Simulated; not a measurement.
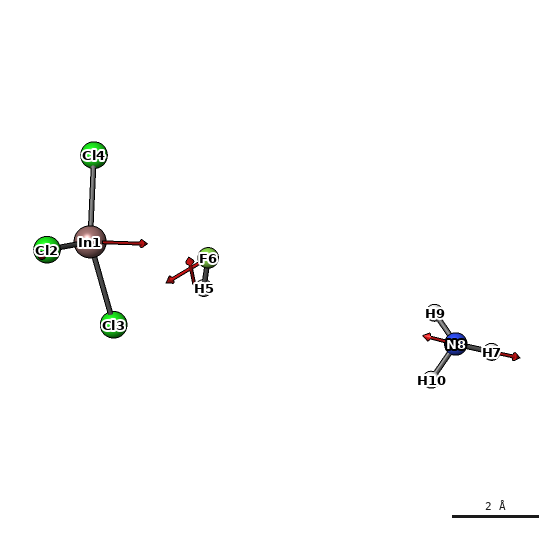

Arrows show the forces on the atoms, 2 Å of arrow for 1 eV/Å; forces under a tenth of the largest aren't drawn. Level of theory: PBE0-D4/def2-SVP.

### On which atom is the force largest, and how large is it?

On In1: 0.62 eV/Å.

List the force components in the frame of the picture (x right, y up, z towards the viewer), in eV/Å.

| atom | Fx | Fy | Fz |
| --- | --- | --- | --- |
| In1 | 0.53 | −0.02 | −0.32 |
| Cl2 | −0.05 | −0.06 | 0.25 |
| Cl3 | 0.00 | 0.01 | 0.01 |
| Cl4 | 0.00 | −0.01 | 0.00 |
| H5 | −0.06 | 0.32 | 0.33 |
| F6 | −0.41 | −0.25 | −0.27 |
| H7 | 0.26 | −0.06 | −0.16 |
| N8 | −0.29 | 0.07 | 0.15 |
| H9 | 0.02 | −0.02 | 0.02 |
| H10 | 0.01 | 0.00 | 0.00 |

Run time: the PBE0-D4/def2-SVP run behind this (10 atoms in its input) needed 2.5 min of wall time on 4 threads of AMD EPYC 7R13. The host was shared, so the time is rough. The program was a development build.
